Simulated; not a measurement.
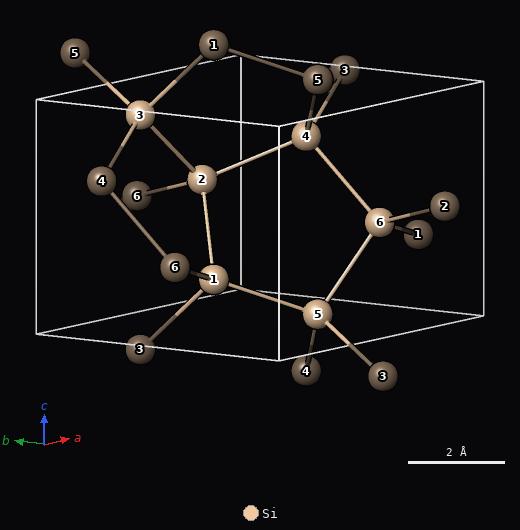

Fig. 1: The structure as given in the input (ball-and-stick view of the cell of the calculation, seen at an oblique angle; neighbours outside the cell are drawn fainter; atoms are numbered from 1 in the order of the input). Near neighbours in the crystal (not all of them lie inside the picture): Si has 4 Si at 2.37 to 2.38 Å.

# Single-point calculation, with input and output: Si

System: Si (P6₁22, 6 atoms in the cell).
Method: DFT, PBEsol, plane waves, PAW, spin-polarised.

The structure was made by a generator, so it may or may not be a known phase. Figures and captions count atoms from 1; the log counts them from 0 in places.

## Input file
```yaml
crystal:
  lattice:
    - [5.4770481876, 0.0, 0.0]
    - [-2.7385240938, 4.7432628682, 0.0]
    - [0.0, 0.0, 5.1245175172]
  atoms:
    - { symbol: Si, position: [0.2325490815, 0.4650981629, 0.25] }
    - { symbol: Si, position: [0.5349018371, 0.7674509185, 0.5833333333] }
    - { symbol: Si, position: [0.2325490815, 0.7674509185, 0.9166666667] }
    - { symbol: Si, position: [0.7674509185, 0.5349018371, 0.75] }
    - { symbol: Si, position: [0.4650981629, 0.2325490815, 0.0833333333] }
    - { symbol: Si, position: [0.7674509185, 0.2325490815, 0.4166666667] }
basis:
  ecutwfc: 420
kpoints:
  mp_grid: { grid: [6, 6, 6] }
hamiltonian:
  xc: pbesol
scf:
  occupations: { method: gaussian, width: 0.02 }
output:
  forces: true
  eigenvalues: true
  stress: true
magnetization:
  spin_polarized: true
```

Run as:
```bash
dft run input.yaml --threads 1 --pin off --max-ram 2560MiB --backend cpu --events-out ev --progress --plain --runs-dir out
```

## Log
```
Engine: dft, aarch64-unknown-linux-gnu
Pseudopotentials: kind: paw
Pseudopotential: Si, paw, valence charge 4, recommended cutoff 420 eV (normal), Si.paw
Functional definition: PBEsol
  exchange = pbesol_x
  correlation = pbesol_c
Crystal: 6 atoms, lattice volume = 133.130 Å³
Basis set: ecut = 420 eV, 2615 PW (Γ), exchange–correlation on 80×80×72 points (8 copies of the dense FFT grid, shifted against one another)
Bands: 18, of which v1, the nominal top of the filled ones, is band 12 counted from 1 (11 counted from 0)
Symmetry: 12 space group operations
Space group: P6122 (ITA 178), of the structure as read, at distance tolerance 5.1e-5 Å
k-points: 28 of 216 (time reversal used)
Non-local potential: Si, projectors of the file, l = 0: 2, l = 1: 2, l = 2: 2
PAW form: soft (Blöchl's): semilocal exchange-correlation on the pseudo side does not see the compensation charge
PAW frozen core: Si, regenerated for the run's functional, and the local potential with it (the file was generated under x = pbe(κ = 0.804, μ = 0.2195149727645171), c = pbe(β = 0.06672455060314922))
PAW one-centre angular grid: Si, 110 points (default); XC on 64 Gauss nodes
Initial density: superposition of atomic densities (chi_scale 0.1, normalization cell)
Initial wavefunctions: pseudopotential atomic-orbital guess
Functional: x = pbesol(κ = 0.804, μ = 0.12345679012345678), c = pbesol(β = 0.046)
SCF iter   1: F=—  HF=-3729.323081 eV  |F-HF|=—  |Δ(HF+E_count)|=         —  Δρ=2.13e-2 (↑2.13e-2 ↓2.13e-2)  dr2=2.52e0  dr2_m=0.00e0  M=0.000 μB ∫|m|=0.000 μB  β_m=0.30  ethr=3.10e-3  ⟨swp⟩=7.1  Hψ=3262  notcnv=0
preconditioner: auto → Resta (q_TF=auto, 2.051 Å⁻¹)  ε∞=5.0  [insulator: Δε(μ)=1.740 eV  Ē_g=7.847 eV  σ=0.020 eV  W_gap=1.00  n_scr=20 (ndim 8)  ℏωp=15.8 eV  f_vac=0.000  D(μ)=0.00/eV (n_scr^D=0)  ε∞_Penn≈5.0]
spin=Collinear: Resta preconditioning applied to the charge; magnetization (m = ρ↑ − ρ↓) channel mixes plain (no charge-response kernel on spin).
SCF iter   2: F=—  HF=-3728.987569 eV  |F-HF|=—  |Δ(HF+E_count)|=   3.36e-1  Δρ=1.57e-2 (↑1.57e-2 ↓1.57e-2)  dr2=1.42e0  dr2_m=0.00e0  M=0.000 μB ∫|m|=0.000 μB  β_m=0.65  ethr=3.10e-3  ⟨swp⟩=1.0  Hψ=728  notcnv=0  defer=1
SCF iter   3: F=—  HF=-3725.825087 eV  |F-HF|=—  |Δ(HF+E_count)|=    3.16e0  Δρ=1.18e-2 (↑9.37e-3 ↓1.18e-2)  dr2=1.11e-1  dr2_m=1.17e-1  M=2.271 μB ∫|m|=2.271 μB  ethr=3.10e-3  ⟨swp⟩=3.3  Hψ=928  notcnv=0  defer=1
Mixer restart at iter 3: flushing history
SCF iter   4: F=—  HF=-3728.328247 eV  |F-HF|=—  |Δ(HF+E_count)|=         —  Δρ=1.00e-2 (↑9.90e-3 ↓1.00e-2)  dr2=1.70e-2  dr2_m=1.19e-1  M=0.000 μB ∫|m|=0.071 μB  β_m=0.65  ethr=4.61e-4  ⟨swp⟩=4.6  Hψ=2866  notcnv=0  defer=74
Mixer restart at iter 4: flushing history
SCF iter   5: F=—  HF=-3728.562305 eV  |F-HF|=—  |Δ(HF+E_count)|=         —  Δρ=8.10e-4 (↑8.10e-4 ↓8.10e-4)  dr2=5.72e-3  dr2_m=0.00e0  M=0.000 μB ∫|m|=0.000 μB  β_m=0.65  ethr=7.10e-5  ⟨swp⟩=7.7  Hψ=2579  notcnv=0  defer=48
SCF iter   6: F=—  HF=-3728.565083 eV  |F-HF|=—  |Δ(HF+E_count)|=   2.78e-3  Δρ=4.67e-4 (↑4.67e-4 ↓4.67e-4)  dr2=2.32e-3  dr2_m=0.00e0  M=0.000 μB ∫|m|=0.000 μB  β_m=0.82  ethr=2.38e-5  ⟨swp⟩=1.9  Hψ=794  notcnv=0  defer=49
SCF iter   7: F=—  HF=-3728.567639 eV  |F-HF|=—  |Δ(HF+E_count)|=   2.56e-3  Δρ=5.60e-5 (↑5.60e-5 ↓5.60e-5)  dr2=3.72e-5  dr2_m=0.00e0  M=0.000 μB ∫|m|=0.000 μB  β_m=0.91  ethr=9.69e-6  ⟨swp⟩=2.1  Hψ=865  notcnv=0  defer=49
SCF iter   8: F=—  HF=-3728.567705 eV  |F-HF|=—  |Δ(HF+E_count)|=   6.68e-5  Δρ=8.53e-6 (↑8.53e-6 ↓8.53e-6)  dr2=5.40e-7  dr2_m=0.00e0  M=0.000 μB ∫|m|=0.000 μB  β_m=0.96  ethr=1.55e-7  ⟨swp⟩=2.0  Hψ=791  notcnv=0  defer=49
SCF iter   9: F=-3728.567707 eV  HF=-3728.567707 eV  |F-HF|=1.07e-7  |Δ(HF+E_count)|=   1.46e-6  Δρ=2.46e-6 (↑2.46e-6 ↓2.46e-6)  dr2=5.76e-8  dr2_m=0.00e0  M=0.000 μB ∫|m|=0.000 μB  ethr=4.17e-10  ⟨swp⟩=9.3  Hψ=2810  notcnv=0
SCF 1 converged in 9 iterations: F = -3728.567707 eV  dr2 = 5.76e-8
  greatest PAW one-centre occupation: 0.639 electrons in one spin orbital (limit 2), on the Si atom at site 5 (counted from 0), in its partial waves of l = 0
```

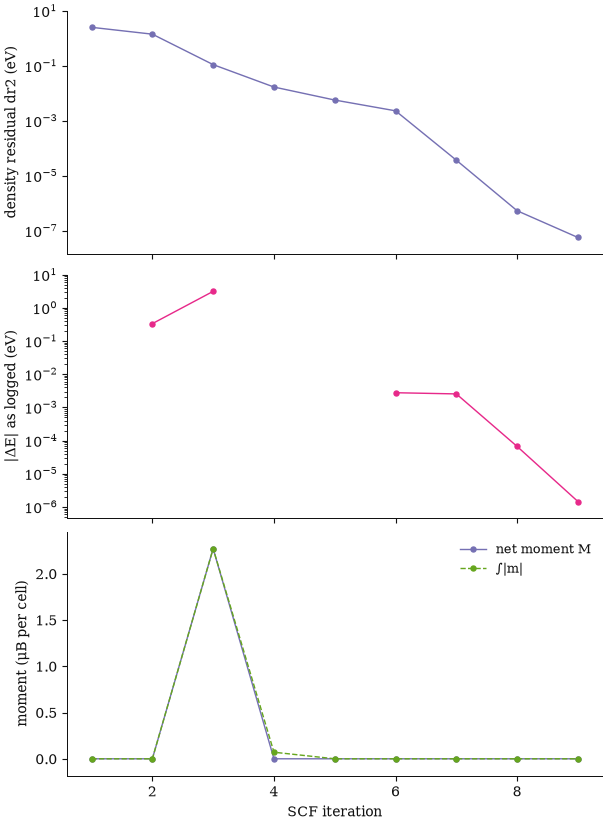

Fig. 2: Convergence of the self-consistent field: density residual dr2, size of the energy change and magnetic moment against the SCF iteration. The residual falls at every step. The net moment starts and ends at 0.0 μB per cell, with excursions between 0.0 and 2.3 on the way, and ∫|m| falls to zero.

```
SCF converged after 9 iterations
Magnetization: 0.0000 μB (12.0000 up, 12.0000 down)
Absolute magnetization: 0.0000 μB (∫|ρ↑−ρ↓|)
Spin contamination: 0.0000 ħ² per cell (⟨S²⟩ above its minimum at these occupations)
Per-site moments (μB) at R_I (Å): [(0.0, 0.97582756737318), (0.0, 0.9758275673731802), (0.0, 0.97582756737318), (0.0, 0.97582756737318), (0.0, 0.9758275673731802), (0.0, 0.97582756737318)]
Free energy (F): -3728.567707 eV
Harris-Foulkes:  -3728.567707 eV  (|F-HF|=1.07e-7)
Internal energy: -3728.567707 eV  (E = F + TS)
E sigma→0 (E₀):  -3728.567707 eV
Fermi energy:    5.077590 eV
--- Per-component energies (eV) ---
  E_band       = 4.226726
  E_kinetic    = 238.916742
  E_local      = -243.236413  (includes V_loc(G=0)·N_el)
  E_nonlocal   = 155.750063
  E_hartree    = 73.213378
  E_xc         = -326.721701
  E_vxc        = -279.174327  (∫ρ·V_xc dr)
  E_paw        = -2993.286916  (= ΣΔE_a)
  E_vpaw       = -14.455687  (= ΣTr[D̂ρ^β])
  E_aug_tail   = 0.000036  (compensation charges beyond the density's cutoff)
  E_ewald      = -633.392260
  E_core_change = 0.189364  (= ΣΔE_core)
  E_smearing   = -0.000000  (= −TS)
  E_closure    = 0.000000  (closes the sum)
  Σ components = -3728.567707   (vs F -3728.567707, Δ=0.00e0)
--- Forces (eV/Å), atoms counted from 1 ---
  atom   1  Si     0.00000000     0.01722261     0.00000000
  atom   2  Si    -0.01491522    -0.00861131     0.00000000
  atom   3  Si     0.01491522    -0.00861131    -0.00000000
  atom   4  Si    -0.00000000    -0.01722261     0.00000000
  atom   5  Si     0.01491522     0.00861131     0.00000000
  atom   6  Si    -0.01491522     0.00861131    -0.00000000
  max |Σ_I F_I| component: 2.31e-17 eV/Å
--- Stress (GPa, compression-positive) ---
       -1.508956       0.000000      -0.000000
        0.000000      -1.508956       0.000000
       -0.000000       0.000000      -1.655945
  P = ⅓ Tr σ = -1.5580 GPa (-15.580 kbar)
--- Band table (eV; the first three rows and the last of 56) ---
  k-point 0 ↑: bands = ["-6.5811", "-2.3147", "-2.3147", "-2.0440", "-0.8666", "-0.8666", "2.2136", "2.2136", "2.3910", "3.2805", "3.4166", "3.4166", "6.4021", "6.4021", "7.0798", "7.3238", "7.5413", "7.5413"]
  k-point 1 ↑: bands = ["-6.4462", "-3.4517", "-1.9295", "-1.2730", "-0.8596", "-0.7679", "2.1204", "2.3481", "2.4054", "2.4065", "2.8734", "4.0436", "5.7869", "6.7789", "7.1577", "7.4793", "7.9670", "8.2012"]
  k-point 2 ↑: bands = ["-6.0454", "-4.5097", "-1.6091", "-0.8926", "-0.5765", "-0.5659", "1.6211", "2.1313", "2.1864", "2.4092", "2.5596", "3.5848", "6.2360", "6.3804", "6.9036", "8.1513", "9.4109", "9.4902"]
  k-point 27 ↓: bands = ["-4.2733", "-4.2733", "-3.8517", "-3.8517", "-0.5353", "-0.5353", "2.9953", "2.9953", "3.3999", "3.3999", "3.8574", "3.8574", "7.3813", "7.3813", "8.5845", "8.5845", "8.8796", "8.8796"]
```

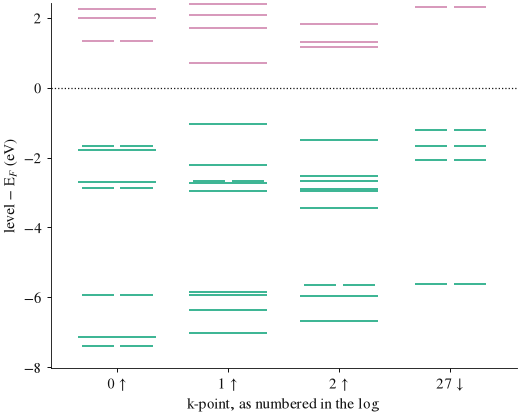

Fig. 3: Kohn–Sham levels near the Fermi level (dotted) at the few k-points that the log prints; levels within 0.02 eV of each other stand side by side. Among these points the highest filled and lowest empty levels are 1.74 eV apart; the gap on the full mesh, 1.42 eV, has an edge at a point that isn't printed.

## Key numbers

- outcome: converged
- space group (tolerance 0.01 Å): P6₁22 (178)
- electrons treated: 24
- free energy: −3728.5677 eV
- Fermi energy: 5.078 eV
- gap on the k-point mesh: 1.42 eV
- net moment of the cell: 0.00 μB
- integrated absolute moment: 0.00 μB
- pressure: −1.56 GPa
- largest force (length of the vector): 0.017 eV/Å
- hardware: 1 thread of Arm Neoverse V2, 24 GiB of memory available, shared host
- wall time: 7.6 s
- peak memory: 0.36 GiB

Settings chosen away from the usual ones: hamiltonian.xc set to pbesol (from pbe); magnetization set to {"spin_polarized": true}. Warnings of the run: spin is on but no starting moments are given; the state was not tested for a lower one.
